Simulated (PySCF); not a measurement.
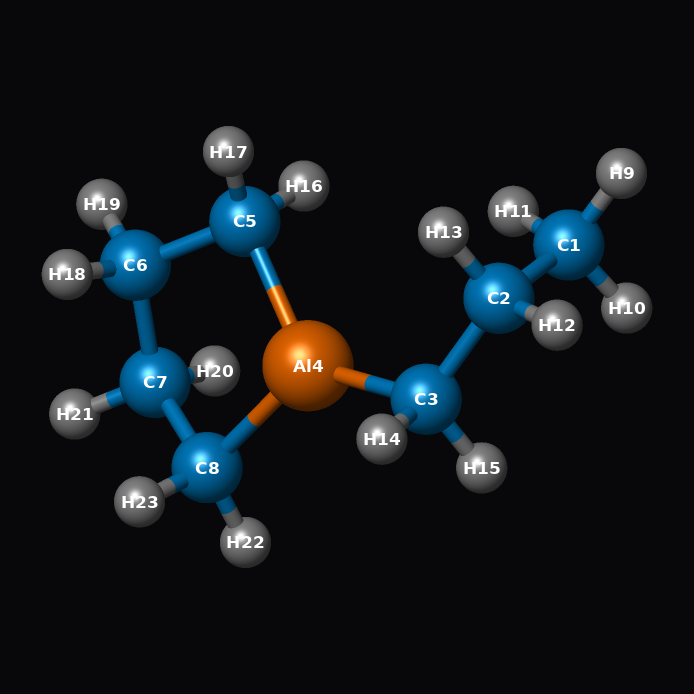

Every bond is drawn as one stick. The computed structure is the end point of a PBE0-D3(BJ)/def2-SVP optimisation. No frequency run is at hand to confirm it as a minimum. Computed with PBE0/pcSseg-1 (PySCF 2.14.0).

List the Mayer bond orders of C1–C2, C2–C3, C3–Al4, Al4–C5, Al4–C8, C5–C6, C6–C7, C7–C8 (bonds between heavy atoms, one of each equivalent set).

```tsv
bond	Mayer order	length (Å)
C1–C2	1.05	1.521
C2–C3	1.02	1.531
C3–Al4	0.86	1.970
Al4–C5	0.85	1.974
Al4–C8	0.85	1.973
C5–C6	1.01	1.541
C6–C7	1.02	1.538
C7–C8	1.01	1.541
```

The PBE0/pcSseg-1 NMR shielding run behind this (23 atoms in its input) took 39 s of wall time on one thread of Arm Neoverse V1, with a peak memory of 1.1 GiB. The host was shared, so the time is rough.
